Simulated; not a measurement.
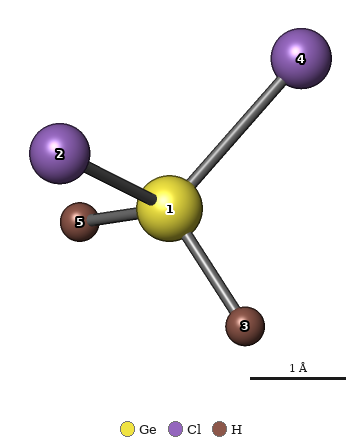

*The starting structure (ball-and-stick view, seen at a tilt; atoms are numbered from 1 in the order of the input). Sticks mark near contacts.*

Bond lengths as drawn: Cl–Ge 2.15 Å and Ge–H 1.52 Å.

Molecular dynamics of GeH2Cl2 (part 1 of 4)

GeH2Cl2, computed with RKS BHLYP-D4/def2-mTZVP.

It belongs to a series of runs on one base structure; here: dynamics from the start. Figures and captions count atoms from 1; the log counts them from 0 in places.

**The input**
```yaml
crystal:
  periodic: [false, false, false]
  atoms:
    - { symbol: Ge, position_ang: [0.010956, -0.01839, -0.014627] }
    - { symbol: Cl, position_ang: [-0.000416, 0.000907, 2.132572] }
    - { symbol: H, position_ang: [1.454096, 0.054591, -0.48] }
    - { symbol: Cl, position_ang: [-1.004886, 1.741241, -0.709406] }
    - { symbol: H, position_ang: [-0.77375, -1.231648, -0.48024] }
basis:
  gaussian: { orbitals: def2-mTZVP }
hamiltonian:
  xc: { name: BHLYP }
  dispersion: d4
md:
  timestep: 0.5
  n_steps: 250
  ensemble: nvt_langevin
  temperature: 3000.0
  initial_velocities: maxwell_boltzmann
  seed: 200338
  friction: 0.02
```

Hardware: 2 threads of Intel Xeon @ 2.50GHz (Skylake/Cascade Lake), 32 GiB of memory available, shared host.

Command:
```bash
dft run input.yaml --threads 2 --pin off --max-ram 3072MiB --backend cpu --events-out ev --progress --plain --runs-dir out
```

**Output**
```
Engine: dft, x86_64-unknown-linux-gnu
Functional definition: BHLYP
  parameter a = 0.5
  exchange = (1 - a)*b88_x + a*exact_x
  correlation = lyp_c
843 factors; integrals over basis functions are off by at most 4.5e-4 eV
mean field evaluation 1: about -81597.4085 eV, gradient 2.0e1 eV
mean field evaluation 2: about -81597.5217 eV, gradient 2.1e1 eV
mean field evaluation 4: about -81598.1969 eV, gradient 6.0e-1 eV
mean field evaluation 8: about -81598.1994 eV, gradient 4.8e-3 eV
mean field -81598.19940299 eV, -2998.6785188139 hartree, gradient 3.1e-5 eV, S^2 0.000000; 0 other end points of the search recorded, 0 dependent functions left out
the calculation of the forces begins
reference -81598.19957344 eV, -2998.6785250777 hartree; 34, 34 occupied and 52, 52 virtual orbitals, 843 factors
md step     0: t =     0.00 fs  T =  2400.0 K  F+E_penalty+E_count = -81598.37454896 eV  E_kin = 1.551120 eV  (24 SCF iters)
these checks for a lower state are left out or cut short: starts, cluster_reference, orbital_swaps, neighbouring_geometries, increment
843 factors; integrals over basis functions are off by at most 4.4e-4 eV
mean field evaluation 16: about -81598.1962 eV, gradient 5.3e-4 eV
mean field -81598.19799250 eV, -2998.6784669792 hartree, gradient 1.4e-5 eV, S^2 0.000000; 0 other end points of the search recorded, 0 dependent functions left out
the calculation of the forces begins
reference -81598.19816285 eV, -2998.6784732395 hartree; 34, 34 occupied and 52, 52 virtual orbitals, 843 factors
md step     1: t =     0.50 fs  T =  2518.1 K  F+E_penalty+E_count = -81598.37308249 eV  E_kin = 1.627478 eV  (24 SCF iters, 3 dispersion substeps)
[... from here on the SCF iterations and repeated set-up lines of each step are left out, up to the last step ...]
md step     2: t =     1.00 fs  T =  2320.7 K  F+E_penalty+E_count = -81598.36878026 eV  E_kin = 1.499859 eV  (24 SCF iters, 3 dispersion substeps)
md step     3: t =     1.50 fs  T =  2561.1 K  F+E_penalty+E_count = -81598.36171522 eV  E_kin = 1.655265 eV  (24 SCF iters, 3 dispersion substeps)
md step     4: t =     2.00 fs  T =  2267.6 K  F+E_penalty+E_count = -81598.35211058 eV  E_kin = 1.465558 eV  (24 SCF iters, 3 dispersion substeps)
md step     5: t =     2.50 fs  T =  2398.4 K  F+E_penalty+E_count = -81598.34039300 eV  E_kin = 1.550106 eV  (24 SCF iters, 3 dispersion substeps)
md step     6: t =     3.00 fs  T =  2242.5 K  F+E_penalty+E_count = -81598.32640890 eV  E_kin = 1.449336 eV  (24 SCF iters, 3 dispersion substeps)
md step     7: t =     3.50 fs  T =  2259.5 K  F+E_penalty+E_count = -81598.30997917 eV  E_kin = 1.460284 eV  (24 SCF iters, 3 dispersion substeps)
md step     8: t =     4.00 fs  T =  2074.5 K  F+E_penalty+E_count = -81598.28742381 eV  E_kin = 1.340777 eV  (24 SCF iters, 3 dispersion substeps)
md step     9: t =     4.50 fs  T =  2053.1 K  F+E_penalty+E_count = -81598.25729760 eV  E_kin = 1.326935 eV  (24 SCF iters, 3 dispersion substeps)
md step    10: t =     5.00 fs  T =  2146.3 K  F+E_penalty+E_count = -81598.22365067 eV  E_kin = 1.387123 eV  (24 SCF iters, 3 dispersion substeps)
md step    11: t =     5.50 fs  T =  2232.9 K  F+E_penalty+E_count = -81598.18613612 eV  E_kin = 1.443110 eV  (24 SCF iters, 3 dispersion substeps)
md step    12: t =     6.00 fs  T =  2263.4 K  F+E_penalty+E_count = -81598.14612091 eV  E_kin = 1.462859 eV  (24 SCF iters, 3 dispersion substeps)
md step    13: t =     6.50 fs  T =  2253.7 K  F+E_penalty+E_count = -81598.11021228 eV  E_kin = 1.456555 eV  (24 SCF iters, 3 dispersion substeps)
md step    14: t =     7.00 fs  T =  2442.5 K  F+E_penalty+E_count = -81598.07715377 eV  E_kin = 1.578601 eV  (24 SCF iters, 3 dispersion substeps)
md step    15: t =     7.50 fs  T =  2334.9 K  F+E_penalty+E_count = -81598.04636541 eV  E_kin = 1.509056 eV  (24 SCF iters, 3 dispersion substeps)
md step    16: t =     8.00 fs  T =  2428.9 K  F+E_penalty+E_count = -81598.02529661 eV  E_kin = 1.569792 eV  (24 SCF iters, 3 dispersion substeps)
md step    17: t =     8.50 fs  T =  2734.4 K  F+E_penalty+E_count = -81598.01157553 eV  E_kin = 1.767211 eV  (24 SCF iters, 3 dispersion substeps)
md step    18: t =     9.00 fs  T =  2823.7 K  F+E_penalty+E_count = -81598.00115795 eV  E_kin = 1.824932 eV  (24 SCF iters, 3 dispersion substeps)
md step    19: t =     9.50 fs  T =  2766.3 K  F+E_penalty+E_count = -81597.99768290 eV  E_kin = 1.787881 eV  (23 SCF iters, 3 dispersion substeps)
md step    20: t =    10.00 fs  T =  2744.3 K  F+E_penalty+E_count = -81597.99200737 eV  E_kin = 1.773612 eV  (24 SCF iters, 3 dispersion substeps)
md step    21: t =    10.50 fs  T =  3079.8 K  F+E_penalty+E_count = -81597.97369867 eV  E_kin = 1.990449 eV  (24 SCF iters, 3 dispersion substeps)
md step    22: t =    11.00 fs  T =  3028.3 K  F+E_penalty+E_count = -81597.93062868 eV  E_kin = 1.957180 eV  (23 SCF iters, 3 dispersion substeps)
md step    23: t =    11.50 fs  T =  2713.0 K  F+E_penalty+E_count = -81597.87112982 eV  E_kin = 1.753425 eV  (24 SCF iters, 3 dispersion substeps)
md step    24: t =    12.00 fs  T =  2900.3 K  F+E_penalty+E_count = -81597.82016705 eV  E_kin = 1.874474 eV  (24 SCF iters, 3 dispersion substeps)
md step    25: t =    12.50 fs  T =  2759.8 K  F+E_penalty+E_count = -81597.79165092 eV  E_kin = 1.783683 eV  (24 SCF iters, 3 dispersion substeps)
md step    26: t =    13.00 fs  T =  2856.2 K  F+E_penalty+E_count = -81597.80528645 eV  E_kin = 1.845949 eV  (24 SCF iters, 3 dispersion substeps)
md step    27: t =    13.50 fs  T =  3047.0 K  F+E_penalty+E_count = -81597.86441991 eV  E_kin = 1.969307 eV  (24 SCF iters, 3 dispersion substeps)
md step    28: t =    14.00 fs  T =  2990.1 K  F+E_penalty+E_count = -81597.93533138 eV  E_kin = 1.932477 eV  (24 SCF iters, 3 dispersion substeps)
md step    29: t =    14.50 fs  T =  2990.9 K  F+E_penalty+E_count = -81597.99645970 eV  E_kin = 1.933040 eV  (24 SCF iters, 3 dispersion substeps)
md step    30: t =    15.00 fs  T =  3066.7 K  F+E_penalty+E_count = -81598.05317823 eV  E_kin = 1.982007 eV  (23 SCF iters, 3 dispersion substeps)
md step    31: t =    15.50 fs  T =  3062.2 K  F+E_penalty+E_count = -81598.10108436 eV  E_kin = 1.979089 eV  (23 SCF iters, 3 dispersion substeps)
md step    32: t =    16.00 fs  T =  3364.7 K  F+E_penalty+E_count = -81598.12858000 eV  E_kin = 2.174574 eV  (23 SCF iters, 3 dispersion substeps)
md step    33: t =    16.50 fs  T =  2875.0 K  F+E_penalty+E_count = -81598.12772754 eV  E_kin = 1.858097 eV  (23 SCF iters, 3 dispersion substeps)
md step    34: t =    17.00 fs  T =  2439.3 K  F+E_penalty+E_count = -81598.10521477 eV  E_kin = 1.576493 eV  (23 SCF iters, 3 dispersion substeps)
md step    35: t =    17.50 fs  T =  2202.3 K  F+E_penalty+E_count = -81598.06127172 eV  E_kin = 1.423376 eV  (23 SCF iters, 3 dispersion substeps)
md step    36: t =    18.00 fs  T =  2141.3 K  F+E_penalty+E_count = -81597.99603326 eV  E_kin = 1.383940 eV  (23 SCF iters, 3 dispersion substeps)
md step    37: t =    18.50 fs  T =  2098.1 K  F+E_penalty+E_count = -81597.92614926 eV  E_kin = 1.356003 eV  (24 SCF iters, 3 dispersion substeps)
md step    38: t =    19.00 fs  T =  2189.8 K  F+E_penalty+E_count = -81597.86181621 eV  E_kin = 1.415238 eV  (24 SCF iters, 3 dispersion substeps)
md step    39: t =    19.50 fs  T =  1954.4 K  F+E_penalty+E_count = -81597.80940813 eV  E_kin = 1.263122 eV  (23 SCF iters, 3 dispersion substeps)
md step    40: t =    20.00 fs  T =  1713.1 K  F+E_penalty+E_count = -81597.79514457 eV  E_kin = 1.107166 eV  (24 SCF iters, 3 dispersion substeps)
md step    41: t =    20.50 fs  T =  1980.0 K  F+E_penalty+E_count = -81597.82194894 eV  E_kin = 1.279667 eV  (24 SCF iters, 3 dispersion substeps)
md step    42: t =    21.00 fs  T =  2363.7 K  F+E_penalty+E_count = -81597.87437781 eV  E_kin = 1.527685 eV  (23 SCF iters, 3 dispersion substeps)
md step    43: t =    21.50 fs  T =  2688.3 K  F+E_penalty+E_count = -81597.94047585 eV  E_kin = 1.737434 eV  (23 SCF iters, 3 dispersion substeps)
md step    44: t =    22.00 fs  T =  2987.8 K  F+E_penalty+E_count = -81597.99387313 eV  E_kin = 1.931007 eV  (23 SCF iters, 3 dispersion substeps)
md step    45: t =    22.50 fs  T =  2770.2 K  F+E_penalty+E_count = -81598.02496082 eV  E_kin = 1.790369 eV  (23 SCF iters, 3 dispersion substeps)
md step    46: t =    23.00 fs  T =  2916.4 K  F+E_penalty+E_count = -81598.04048398 eV  E_kin = 1.884866 eV  (23 SCF iters, 3 dispersion substeps)
md step    47: t =    23.50 fs  T =  3195.5 K  F+E_penalty+E_count = -81598.04415741 eV  E_kin = 2.065266 eV  (23 SCF iters, 3 dispersion substeps)
md step    48: t =    24.00 fs  T =  3167.5 K  F+E_penalty+E_count = -81598.03026800 eV  E_kin = 2.047153 eV  (23 SCF iters, 3 dispersion substeps)
md step    49: t =    24.50 fs  T =  3120.9 K  F+E_penalty+E_count = -81597.99713821 eV  E_kin = 2.017054 eV  (24 SCF iters, 3 dispersion substeps)
md step    50: t =    25.00 fs  T =  3197.7 K  F+E_penalty+E_count = -81597.95335870 eV  E_kin = 2.066646 eV  (24 SCF iters, 3 dispersion substeps)
md step    51: t =    25.50 fs  T =  3318.1 K  F+E_penalty+E_count = -81597.89483959 eV  E_kin = 2.144503 eV  (24 SCF iters, 3 dispersion substeps)
md step    52: t =    26.00 fs  T =  3245.8 K  F+E_penalty+E_count = -81597.82213836 eV  E_kin = 2.097781 eV  (24 SCF iters, 3 dispersion substeps)
md step    53: t =    26.50 fs  T =  3040.8 K  F+E_penalty+E_count = -81597.75182905 eV  E_kin = 1.965287 eV  (24 SCF iters, 3 dispersion substeps)
md step    54: t =    27.00 fs  T =  2812.2 K  F+E_penalty+E_count = -81597.69855821 eV  E_kin = 1.817556 eV  (24 SCF iters, 3 dispersion substeps)
md step    55: t =    27.50 fs  T =  3217.0 K  F+E_penalty+E_count = -81597.66280877 eV  E_kin = 2.079153 eV  (24 SCF iters, 3 dispersion substeps)
md step    56: t =    28.00 fs  T =  2893.7 K  F+E_penalty+E_count = -81597.64277300 eV  E_kin = 1.870225 eV  (24 SCF iters, 3 dispersion substeps)
md step    57: t =    28.50 fs  T =  3104.4 K  F+E_penalty+E_count = -81597.64344125 eV  E_kin = 2.006375 eV  (24 SCF iters, 3 dispersion substeps)
md step    58: t =    29.00 fs  T =  2930.6 K  F+E_penalty+E_count = -81597.65880249 eV  E_kin = 1.894057 eV  (24 SCF iters, 3 dispersion substeps)
md step    59: t =    29.50 fs  T =  3082.5 K  F+E_penalty+E_count = -81597.68034824 eV  E_kin = 1.992249 eV  (24 SCF iters, 3 dispersion substeps)
md step    60: t =    30.00 fs  T =  2883.9 K  F+E_penalty+E_count = -81597.70735352 eV  E_kin = 1.863888 eV  (23 SCF iters, 3 dispersion substeps)
md step    61: t =    30.50 fs  T =  3253.1 K  F+E_penalty+E_count = -81597.72300053 eV  E_kin = 2.102486 eV  (23 SCF iters, 3 dispersion substeps)
md step    62: t =    31.00 fs  T =  3382.2 K  F+E_penalty+E_count = -81597.70983497 eV  E_kin = 2.185947 eV  (23 SCF iters, 3 dispersion substeps)
md step    63: t =    31.50 fs  T =  3665.0 K  F+E_penalty+E_count = -81597.66614637 eV  E_kin = 2.368717 eV  (23 SCF iters, 3 dispersion substeps)
md step    64: t =    32.00 fs  T =  3432.7 K  F+E_penalty+E_count = -81597.59471888 eV  E_kin = 2.218573 eV  (23 SCF iters, 3 dispersion substeps)
md step    65: t =    32.50 fs  T =  3312.7 K  F+E_penalty+E_count = -81597.51181326 eV  E_kin = 2.140967 eV  (23 SCF iters, 3 dispersion substeps)
md step    66: t =    33.00 fs  T =  2805.1 K  F+E_penalty+E_count = -81597.44604170 eV  E_kin = 1.812924 eV  (24 SCF iters, 3 dispersion substeps)
md step    67: t =    33.50 fs  T =  2501.8 K  F+E_penalty+E_count = -81597.41507680 eV  E_kin = 1.616943 eV  (24 SCF iters, 3 dispersion substeps)
md step    68: t =    34.00 fs  T =  2340.4 K  F+E_penalty+E_count = -81597.40975757 eV  E_kin = 1.512574 eV  (24 SCF iters, 3 dispersion substeps)
md step    69: t =    34.50 fs  T =  2562.2 K  F+E_penalty+E_count = -81597.42942984 eV  E_kin = 1.655970 eV  (24 SCF iters, 3 dispersion substeps)
md step    70: t =    35.00 fs  T =  2592.2 K  F+E_penalty+E_count = -81597.47210070 eV  E_kin = 1.675341 eV  (24 SCF iters, 3 dispersion substeps)
md step    71: t =    35.50 fs  T =  2715.1 K  F+E_penalty+E_count = -81597.51167051 eV  E_kin = 1.754776 eV  (24 SCF iters, 3 dispersion substeps)
md step    72: t =    36.00 fs  T =  2317.6 K  F+E_penalty+E_count = -81597.53497513 eV  E_kin = 1.497873 eV  (25 SCF iters, 3 dispersion substeps)
md step    73: t =    36.50 fs  T =  2621.6 K  F+E_penalty+E_count = -81597.53868008 eV  E_kin = 1.694352 eV  (24 SCF iters, 3 dispersion substeps)
md step    74: t =    37.00 fs  T =  2173.8 K  F+E_penalty+E_count = -81597.51316210 eV  E_kin = 1.404951 eV  (23 SCF iters, 3 dispersion substeps)
md step    75: t =    37.50 fs  T =  2086.9 K  F+E_penalty+E_count = -81597.46839110 eV  E_kin = 1.348786 eV  (23 SCF iters, 3 dispersion substeps)
md step    76: t =    38.00 fs  T =  1921.3 K  F+E_penalty+E_count = -81597.41483417 eV  E_kin = 1.241734 eV  (23 SCF iters, 3 dispersion substeps)
md step    77: t =    38.50 fs  T =  2056.0 K  F+E_penalty+E_count = -81597.36135660 eV  E_kin = 1.328782 eV  (24 SCF iters, 3 dispersion substeps)
md step    78: t =    39.00 fs  T =  2242.4 K  F+E_penalty+E_count = -81597.31799830 eV  E_kin = 1.449254 eV  (24 SCF iters, 3 dispersion substeps)
md step    79: t =    39.50 fs  T =  2204.6 K  F+E_penalty+E_count = -81597.28638947 eV  E_kin = 1.424860 eV  (23 SCF iters, 3 dispersion substeps)
md step    80: t =    40.00 fs  T =  2273.5 K  F+E_penalty+E_count = -81597.26893991 eV  E_kin = 1.469352 eV  (24 SCF iters, 3 dispersion substeps)
md step    81: t =    40.50 fs  T =  2199.9 K  F+E_penalty+E_count = -81597.26487211 eV  E_kin = 1.421787 eV  (24 SCF iters, 3 dispersion substeps)
md step    82: t =    41.00 fs  T =  2250.2 K  F+E_penalty+E_count = -81597.26467673 eV  E_kin = 1.454288 eV  (24 SCF iters, 3 dispersion substeps)
md step    83: t =    41.50 fs  T =  2237.8 K  F+E_penalty+E_count = -81597.27107298 eV  E_kin = 1.446268 eV  (24 SCF iters, 3 dispersion substeps)
md step    84: t =    42.00 fs  T =  2155.5 K  F+E_penalty+E_count = -81597.28384409 eV  E_kin = 1.393084 eV  (24 SCF iters, 3 dispersion substeps)
md step    85: t =    42.50 fs  T =  2524.5 K  F+E_penalty+E_count = -81597.31110509 eV  E_kin = 1.631575 eV  (24 SCF iters, 3 dispersion substeps)
md step    86: t =    43.00 fs  T =  2320.2 K  F+E_penalty+E_count = -81597.35542343 eV  E_kin = 1.499540 eV  (24 SCF iters, 3 dispersion substeps)
md step    87: t =    43.50 fs  T =  2689.0 K  F+E_penalty+E_count = -81597.41895130 eV  E_kin = 1.737876 eV  (24 SCF iters, 3 dispersion substeps)
md step    88: t =    44.00 fs  T =  2447.8 K  F+E_penalty+E_count = -81597.50313605 eV  E_kin = 1.581989 eV  (24 SCF iters, 3 dispersion substeps)
md step    89: t =    44.50 fs  T =  2604.1 K  F+E_penalty+E_count = -81597.59880550 eV  E_kin = 1.683006 eV  (24 SCF iters, 3 dispersion substeps)
md step    90: t =    45.00 fs  T =  2816.0 K  F+E_penalty+E_count = -81597.69498587 eV  E_kin = 1.819957 eV  (24 SCF iters, 3 dispersion substeps)
md step    91: t =    45.50 fs  T =  3426.3 K  F+E_penalty+E_count = -81597.77207009 eV  E_kin = 2.214405 eV  (24 SCF iters, 3 dispersion substeps)
md step    92: t =    46.00 fs  T =  3208.3 K  F+E_penalty+E_count = -81597.81865921 eV  E_kin = 2.073530 eV  (25 SCF iters, 3 dispersion substeps)
md step    93: t =    46.50 fs  T =  3321.2 K  F+E_penalty+E_count = -81597.83444876 eV  E_kin = 2.146481 eV  (23 SCF iters, 3 dispersion substeps)
md step    94: t =    47.00 fs  T =  3372.4 K  F+E_penalty+E_count = -81597.81761339 eV  E_kin = 2.179596 eV  (24 SCF iters, 3 dispersion substeps)
md step    95: t =    47.50 fs  T =  3193.4 K  F+E_penalty+E_count = -81597.77151285 eV  E_kin = 2.063907 eV  (23 SCF iters, 3 dispersion substeps)
md step    96: t =    48.00 fs  T =  2968.6 K  F+E_penalty+E_count = -81597.71506448 eV  E_kin = 1.918607 eV  (24 SCF iters, 3 dispersion substeps)
md step    97: t =    48.50 fs  T =  2779.5 K  F+E_penalty+E_count = -81597.67802617 eV  E_kin = 1.796409 eV  (24 SCF iters, 3 dispersion substeps)
md step    98: t =    49.00 fs  T =  2886.5 K  F+E_penalty+E_count = -81597.65844541 eV  E_kin = 1.865513 eV  (24 SCF iters, 3 dispersion substeps)
md step    99: t =    49.50 fs  T =  2967.6 K  F+E_penalty+E_count = -81597.65517342 eV  E_kin = 1.917982 eV  (24 SCF iters, 3 dispersion substeps)
md step   100: t =    50.00 fs  T =  2951.6 K  F+E_penalty+E_count = -81597.67288844 eV  E_kin = 1.907622 eV  (24 SCF iters, 3 dispersion substeps)
md step   101: t =    50.50 fs  T =  2914.5 K  F+E_penalty+E_count = -81597.70073036 eV  E_kin = 1.883637 eV  (24 SCF iters, 3 dispersion substeps)
md step   102: t =    51.00 fs  T =  3263.0 K  F+E_penalty+E_count = -81597.72509366 eV  E_kin = 2.108907 eV  (25 SCF iters, 3 dispersion substeps)
md step   103: t =    51.50 fs  T =  3520.0 K  F+E_penalty+E_count = -81597.72221656 eV  E_kin = 2.274996 eV  (25 SCF iters, 3 dispersion substeps)
md step   104: t =    52.00 fs  T =  3507.2 K  F+E_penalty+E_count = -81597.68651141 eV  E_kin = 2.266676 eV  (25 SCF iters, 3 dispersion substeps)
md step   105: t =    52.50 fs  T =  3242.8 K  F+E_penalty+E_count = -81597.63058070 eV  E_kin = 2.095810 eV  (26 SCF iters, 3 dispersion substeps)
md step   106: t =    53.00 fs  T =  3322.2 K  F+E_penalty+E_count = -81597.55369532 eV  E_kin = 2.147135 eV  (26 SCF iters, 3 dispersion substeps)
md step   107: t =    53.50 fs  T =  2863.4 K  F+E_penalty+E_count = -81597.47173410 eV  E_kin = 1.850622 eV  (24 SCF iters, 3 dispersion substeps)
md step   108: t =    54.00 fs  T =  2711.3 K  F+E_penalty+E_count = -81597.41004856 eV  E_kin = 1.752288 eV  (25 SCF iters, 3 dispersion substeps)
md step   109: t =    54.50 fs  T =  2735.2 K  F+E_penalty+E_count = -81597.35682204 eV  E_kin = 1.767779 eV  (24 SCF iters, 3 dispersion substeps)
md step   110: t =    55.00 fs  T =  2675.7 K  F+E_penalty+E_count = -81597.30998119 eV  E_kin = 1.729278 eV  (25 SCF iters, 3 dispersion substeps)
md step   111: t =    55.50 fs  T =  2604.3 K  F+E_penalty+E_count = -81597.28346960 eV  E_kin = 1.683174 eV  (24 SCF iters, 3 dispersion substeps)
md step   112: t =    56.00 fs  T =  2800.5 K  F+E_penalty+E_count = -81597.28612679 eV  E_kin = 1.809978 eV  (25 SCF iters, 3 dispersion substeps)
md step   113: t =    56.50 fs  T =  2828.0 K  F+E_penalty+E_count = -81597.31127564 eV  E_kin = 1.827749 eV  (25 SCF iters, 3 dispersion substeps)
md step   114: t =    57.00 fs  T =  2885.8 K  F+E_penalty+E_count = -81597.34885150 eV  E_kin = 1.865082 eV  (24 SCF iters, 3 dispersion substeps)
md step   115: t =    57.50 fs  T =  3025.1 K  F+E_penalty+E_count = -81597.38824621 eV  E_kin = 1.955146 eV  (25 SCF iters, 3 dispersion substeps)
md step   116: t =    58.00 fs  T =  2850.9 K  F+E_penalty+E_count = -81597.41663861 eV  E_kin = 1.842566 eV  (25 SCF iters, 3 dispersion substeps)
md step   117: t =    58.50 fs  T =  2593.9 K  F+E_penalty+E_count = -81597.42684121 eV  E_kin = 1.676435 eV  (26 SCF iters, 3 dispersion substeps)
md step   118: t =    59.00 fs  T =  2820.9 K  F+E_penalty+E_count = -81597.42308326 eV  E_kin = 1.823160 eV  (26 SCF iters, 3 dispersion substeps)
md step   119: t =    59.50 fs  T =  2959.1 K  F+E_penalty+E_count = -81597.40420363 eV  E_kin = 1.912476 eV  (26 SCF iters, 3 dispersion substeps)
md step   120: t =    60.00 fs  T =  3014.8 K  F+E_penalty+E_count = -81597.35782452 eV  E_kin = 1.948483 eV  (26 SCF iters, 3 dispersion substeps)
md step   121: t =    60.50 fs  T =  2931.6 K  F+E_penalty+E_count = -81597.28392460 eV  E_kin = 1.894700 eV  (25 SCF iters, 3 dispersion substeps)
md step   122: t =    61.00 fs  T =  3022.8 K  F+E_penalty+E_count = -81597.17309860 eV  E_kin = 1.953625 eV  (26 SCF iters, 3 dispersion substeps)
```

Time and hardware: the BHLYP-D4/def2-mTZVP dynamics run behind this (5 atoms in its input) took 12 min of wall time on 2 threads of Intel Xeon Platinum 8259CL (Skylake/Cascade Lake). The machine was shared, so the time is rough. The program was a development build.
